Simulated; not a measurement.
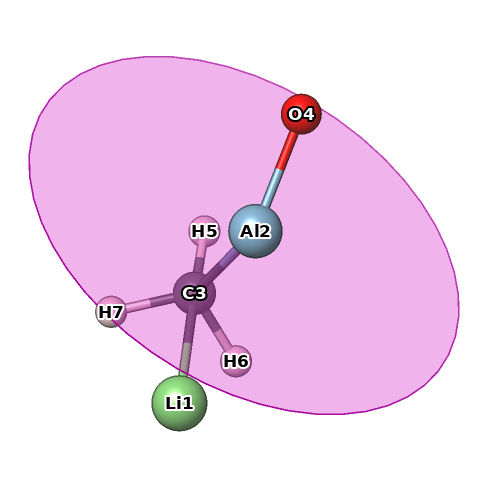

A disc through the centre of mass is drawn in. Atoms fade into the background with distance from the viewer. Charge −1, singlet. Computed geometry: PBE0-D4/def2-TZVPD optimisation. No frequency run is at hand to confirm it as a minimum.

> Is the plane of the disc a mirror plane of the structure?

No. The point group is Cs, with 1 mirror plane, and this plane isn't one of its mirror planes.

Time and hardware: the PBE0-D4/def2-TZVPD run behind this (7 atoms in its input) took 15 s of wall time on 2 threads of Intel Xeon 6975P-C. The host was shared, and the program was a development build.
